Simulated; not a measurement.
# Band structure of honeycomb SiC 6 layers in an electric field

Honeycomb SiC 6 layers, with a = 3.139 Å in the plane. Calculated with the PBE functional (a plane-wave cutoff of 420 eV and 18 × 18 × 1 k-points). The field stands at right angles to the layer. Each panel has its zero at its own valence-band top.

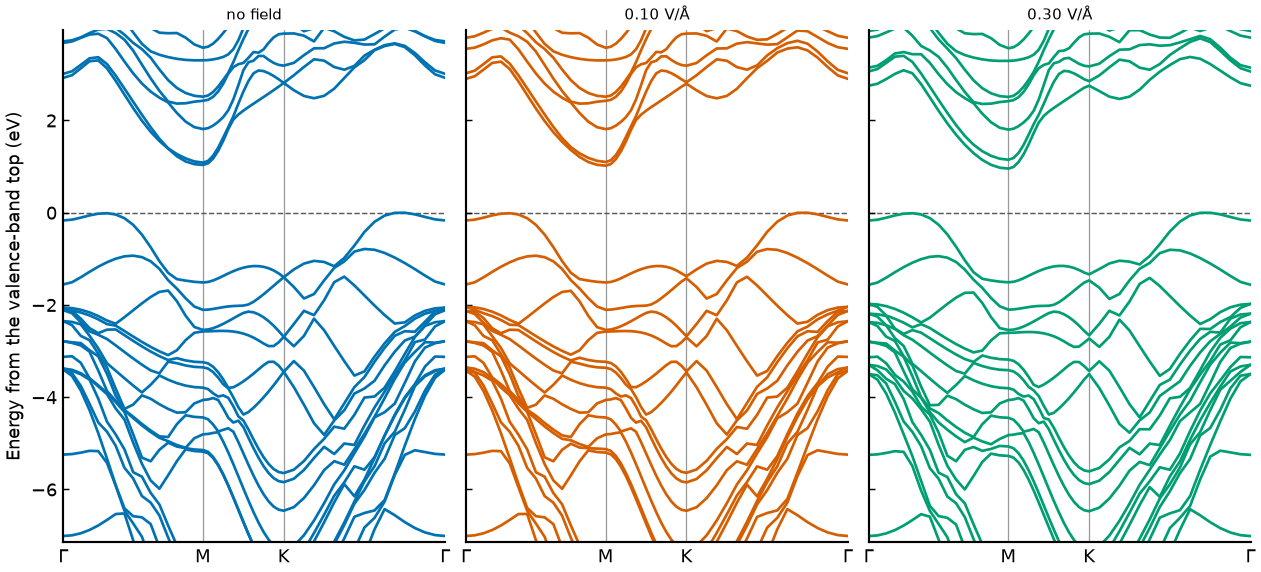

```
   field  gap on the path (eV)  smallest vertical gap (eV)                                     valence top  conduction bottom
no field                  1.04                        2.47  between Γ and K (about 25 % of the way from Γ)                  M
0.10 V/Å                  1.02                        2.46  between Γ and K (about 25 % of the way from Γ)                  M
0.30 V/Å                  0.96                        2.41  between Γ and K (about 25 % of the way from Γ)                  M
```

The gap on this path is largest with no field, 1.04 eV, and smallest with 0.30 V/Å, 0.96 eV. PBE as a rule gives too small a gap, so the measured one is probably larger.

Run times and hardware (PBE-D3(BJ), SiC, 12 atoms, k-mesh 18×18×1, cutoff 420 eV), all on 2 threads of AMD EPYC 7R13 (Zen 3), shared host:

| run | runs | wall time |
| --- | --- | --- |
| SCF, bands and DOS | 1 | 33 s |
| SCF and bands | 2 | 35 to 44 s each |
